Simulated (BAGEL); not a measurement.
# doublet BSiH4Cl−: levels of theory compared

Wanted: a comparison of 4 runs (UHF/STO-3G, UHF/3-21G, ROHF/6-31G*, ROHF/6-311+G**) of doublet BSiH4Cl−. 

Program for the calculation: BAGEL 1.2.2.

### Step 1. The molecule

The species is BSiH4Cl− (7 atoms), meant as a doublet with charge -1. SMILES of the parent species: `[SiH3]BCl`. The coordinates come from a GFN2-xTB relaxation. That shape belongs to the parent species and isn't relaxed for this state.

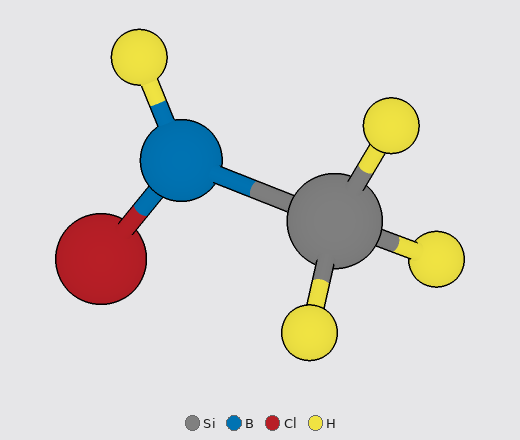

Viewed from a chosen angle; silicon grey, boron blue, chlorine red, hydrogen yellow.

### Step 2. The energy at UHF/STO-3G (density fitting with qzvpp-jkfit) (run 1)

calc.json

```json
{ "bagel" : [

{
  "title" : "molecule",
  "basis" : "sto-3g",
  "df_basis" : "qzvpp-jkfit",
  "angstrom" : true,
  "geometry" : [
    { "atom" : "Si", "xyz" : [      -0.613170,       0.476560,      -0.272370 ] },
    { "atom" : "B", "xyz" : [       0.860710,      -0.571180,       0.529800 ] },
    { "atom" : "Cl", "xyz" : [       1.555910,      -1.860250,      -0.325120 ] },
    { "atom" : "H", "xyz" : [      -1.798580,      -0.345720,      -0.552330 ] },
    { "atom" : "H", "xyz" : [      -0.238210,       1.089150,      -1.554060 ] },
    { "atom" : "H", "xyz" : [      -1.081290,       1.578010,       0.576980 ] },
    { "atom" : "H", "xyz" : [       1.314620,      -0.366560,       1.597100 ] }
  ]
},

{ "title" : "uhf", "charge" : -1, "nopen" : 1 },

{ "title" : "print", "file" : "orbitals.molden", "orbitals" : true }

]}
```

Launch:

```sh
$ BAGEL_NUM_THREADS=1 BAGEL calc.json > calc.out
```

The log of the run:

```text
* using 1 threads per process

  ===============================================================
  ===============================================================

  *** Geometry ***

  { "atom" : "Si", "xyz" : [     -1.158723,      0.900568,     -0.514705 ] },
  { "atom" : "B", "xyz" : [      1.626506,     -1.079374,      1.001177 ] },
  { "atom" : "Cl", "xyz" : [      2.940244,     -3.515363,     -0.614388 ] },
  { "atom" : "H", "xyz" : [     -3.398824,     -0.653316,     -1.043752 ] },
  { "atom" : "H", "xyz" : [     -0.450152,      2.058195,     -2.936748 ] },
  { "atom" : "H", "xyz" : [     -2.043342,      2.982007,      1.090334 ] },
  { "atom" : "H", "xyz" : [      2.484272,     -0.692698,      3.018082 ] },

  Number of auxiliary basis functions:      403

  Since a DF basis is specified, we compute 2- and 3-index integrals:
    o Being stored without compression. Storage requirement is 0.002 GB

  Number of basis functions:       27
  Number of electrons      :       40

    * METHOD: MOLECULE                             0.27

  *** Open-shell HF ***

  === Nuclear Repulsion ===
   119.2285578678

      * DIIS with orbital gradients will be used.

  === UHF iteration (sto-3g) ===
      0       -766.72215938          0.01564730           0.05
      1       -766.75290041          0.00417220           0.05
      2       -766.75619246          0.00132286           0.04
      3       -766.75689570          0.00017739           0.05
      4       -766.75697798          0.00005748           0.05
      5       -766.75700630          0.00001074           0.05
      6       -766.75701209          0.00000319           0.05
      7       -766.75701298          0.00000145           0.05
      8       -766.75701315          0.00000048           0.05
      9       -766.75701315          0.00000013           0.05
     10       -766.75701316          0.00000003           0.05
     11       -766.75701316          0.00000001           0.05
    * SCF iteration converged.

    * S^2 (UHF) is 0.7654

    * Permanent dipole moment:
           (    0.460161,    -0.179200,     0.486470) a.u.

    * METHOD: UHF                                  0.74

    * METHOD: PRINT                                0.00

  ===============================================================
```

Run time: 1.4 s. Hardware: 1 thread of Intel Xeon at 2.50GHz (Skylake/Cascade Lake), shared host.

### Step 3. A single-point energy at UHF/3-21G (density fitting with qzvpp-jkfit) (run 2)

calc.json

```json
{ "bagel" : [

{
  "title" : "molecule",
  "basis" : "3-21g",
  "df_basis" : "qzvpp-jkfit",
  "angstrom" : true,
  "geometry" : [
    { "atom" : "Si", "xyz" : [   -0.613170,    0.476560,   -0.272370 ] },
    { "atom" : "B", "xyz" : [    0.860710,   -0.571180,    0.529800 ] },
    { "atom" : "Cl", "xyz" : [    1.555910,   -1.860250,   -0.325120 ] },
    { "atom" : "H", "xyz" : [   -1.798580,   -0.345720,   -0.552330 ] },
    { "atom" : "H", "xyz" : [   -0.238210,    1.089150,   -1.554060 ] },
    { "atom" : "H", "xyz" : [   -1.081290,    1.578010,    0.576980 ] },
    { "atom" : "H", "xyz" : [    1.314620,   -0.366560,    1.597100 ] }
  ]
},
{ "title" : "uhf", "charge" : -1, "nopen" : 1 },
{ "title" : "print", "file" : "orbitals.molden", "orbitals" : true }

]}
```

Launch:

```sh
$ BAGEL_NUM_THREADS=1 BAGEL calc.json > calc.out
```

The log of the run:

```text
* using 1 threads per process

  ===============================================================
  ===============================================================

  *** Geometry ***

  { "atom" : "Si", "xyz" : [     -1.158723,      0.900568,     -0.514705 ] },
  { "atom" : "B", "xyz" : [      1.626506,     -1.079374,      1.001177 ] },
  { "atom" : "Cl", "xyz" : [      2.940244,     -3.515363,     -0.614388 ] },
  { "atom" : "H", "xyz" : [     -3.398824,     -0.653316,     -1.043752 ] },
  { "atom" : "H", "xyz" : [     -0.450152,      2.058195,     -2.936748 ] },
  { "atom" : "H", "xyz" : [     -2.043342,      2.982007,      1.090334 ] },
  { "atom" : "H", "xyz" : [      2.484272,     -0.692698,      3.018082 ] },

  Number of auxiliary basis functions:      403

  Since a DF basis is specified, we compute 2- and 3-index integrals:
    o Being stored without compression. Storage requirement is 0.006 GB

  Number of basis functions:       43
  Number of electrons      :       40

    * METHOD: MOLECULE                             0.23

  *** Open-shell HF ***

  === Nuclear Repulsion ===
   119.2285578678

      * DIIS with orbital gradients will be used.

  === UHF iteration (3-21g) ===
      0       -771.49139173          0.02257083           0.09
      1       -771.53263824          0.00555268           0.09
      2       -771.53648696          0.00181535           0.09
      3       -771.53704550          0.00053870           0.09
      4       -771.53722154          0.00016272           0.08
      5       -771.53727628          0.00005326           0.10
      6       -771.53728354          0.00001494           0.09
      7       -771.53728425          0.00000707           0.10
      8       -771.53728445          0.00000126           0.10
      9       -771.53728447          0.00000046           0.08
     10       -771.53728448          0.00000021           0.08
     11       -771.53728448          0.00000012           0.10
     12       -771.53728448          0.00000004           0.10
     13       -771.53728448          0.00000002           0.11
     14       -771.53728448          0.00000000           0.11
    * SCF iteration converged.

    * S^2 (UHF) is 0.7628

    * Permanent dipole moment:
           (    0.240623,    -0.022314,     0.365618) a.u.

    * METHOD: UHF                                  1.61

    * METHOD: PRINT                                0.01

  ===============================================================
```

It took 2.3 s on 1 thread of Intel Xeon at 2.50GHz (Skylake/Cascade Lake), shared host.

Run 3 isn't shown in full; the table further down has it.

### Step 4. The energy at ROHF/6-311+G(d,p) (density fitting with qzvpp-jkfit) (run 4)

hf.json

```json
{ "bagel": [

{
  "title": "molecule",
  "basis": "6-311+gss.json",
  "df_basis": "qzvpp-jkfit",
  "angstrom": true,
  "geometry": [
    { "atom": "Si", "xyz": [      -0.613170,       0.476560,      -0.272370 ] },
    { "atom": "B", "xyz": [       0.860710,      -0.571180,       0.529800 ] },
    { "atom": "Cl", "xyz": [       1.555910,      -1.860250,      -0.325120 ] },
    { "atom": "H", "xyz": [      -1.798580,      -0.345720,      -0.552330 ] },
    { "atom": "H", "xyz": [      -0.238210,       1.089150,      -1.554060 ] },
    { "atom": "H", "xyz": [      -1.081290,       1.578010,       0.576980 ] },
    { "atom": "H", "xyz": [       1.314620,      -0.366560,       1.597100 ] }
  ]
},

{
  "title": "rohf",
  "charge": -1,
  "nopen": 1
},

{
  "title": "print",
  "file": "orbitals.molden",
  "orbitals": true
}

]}
```

The basis set 6-311+G** is read from a file made from the Basis Set Exchange's data (not shown).

Launch:

```sh
$ BAGEL_NUM_THREADS=1 BAGEL hf.json > hf.out
```

The log of the run:

```text
* using 1 threads per process

  ===============================================================
  ===============================================================

  *** Geometry ***

  { "atom" : "Si", "xyz" : [     -1.158723,      0.900568,     -0.514705 ] },
  { "atom" : "B", "xyz" : [      1.626506,     -1.079374,      1.001177 ] },
  { "atom" : "Cl", "xyz" : [      2.940244,     -3.515363,     -0.614388 ] },
  { "atom" : "H", "xyz" : [     -3.398824,     -0.653316,     -1.043752 ] },
  { "atom" : "H", "xyz" : [     -0.450152,      2.058195,     -2.936748 ] },
  { "atom" : "H", "xyz" : [     -2.043342,      2.982007,      1.090334 ] },
  { "atom" : "H", "xyz" : [      2.484272,     -0.692698,      3.018082 ] },

  Number of auxiliary basis functions:      403

  Since a DF basis is specified, we compute 2- and 3-index integrals:
    o Being stored without compression. Storage requirement is 0.036 GB

  Number of basis functions:      106
  Number of electrons      :       40

    * METHOD: MOLECULE                             0.45

  *** Open-shell HF ***

  === Nuclear Repulsion ===
   119.2285578678

      * DIIS with orbital gradients will be used.

  === ROHF iteration (6-311+gss.json) ===
      0       -775.37418026          0.02075212           0.23
      1       -775.45161080          0.00787159           0.27
      2       -775.46029887          0.00276552           0.27
      3       -775.46165579          0.00083641           0.28
      4       -775.46186221          0.00017311           0.27
      5       -775.46188643          0.00006634           0.29
      6       -775.46189301          0.00002022           0.29
      7       -775.46189420          0.00001270           0.29
      8       -775.46189428          0.00000639           0.29
      9       -775.46189437          0.00000251           0.30
     10       -775.46189390          0.00000093           0.33
     11       -775.46189376          0.00000029           0.32
     12       -775.46189369          0.00000010           0.29
     13       -775.46189369          0.00000004           0.33
     14       -775.46189369          0.00000002           0.28
     15       -775.46189369          0.00000001           0.34
     16       -775.46189369          0.00000001           0.27
    * SCF iteration converged.

    * S^2 (ROHF) is 0.7500

    * Permanent dipole moment:
           (    0.137748,     0.216658,     0.553540) a.u.

    * METHOD: ROHF                                 5.29

    * METHOD: PRINT                                0.01

  ===============================================================
```

It took 6.3 s on 1 thread of Intel Xeon at 2.50GHz (Skylake/Cascade Lake), shared host.

### Step 5. All runs side by side

```
run                                                                level  energy (Eh)   ⟨S²⟩  wall time
  1                        UHF/STO-3G (density fitting with qzvpp-jkfit)  -766.757013  0.765      1.4 s
  2                         UHF/3-21G (density fitting with qzvpp-jkfit)  -771.537284  0.763      2.3 s
  3  ROHF/6-31G* (density fitting with qzvpp-jkfit, spherical functions)  -775.391776  0.750      2.9 s
  4                    ROHF/6-311+G** (density fitting with qzvpp-jkfit)  -775.461894  0.750      6.3 s
```

### Step 6. Outcome

| quantity | value |
| --- | --- |
| run 4: total energy | -775.46189 Eh |
| run 4: ⟨S²⟩ | 0.750 |

**Reading.** In run 1 the basis is minimal, so the values are rough. All runs together took 13 s, the longest 6.3 s.
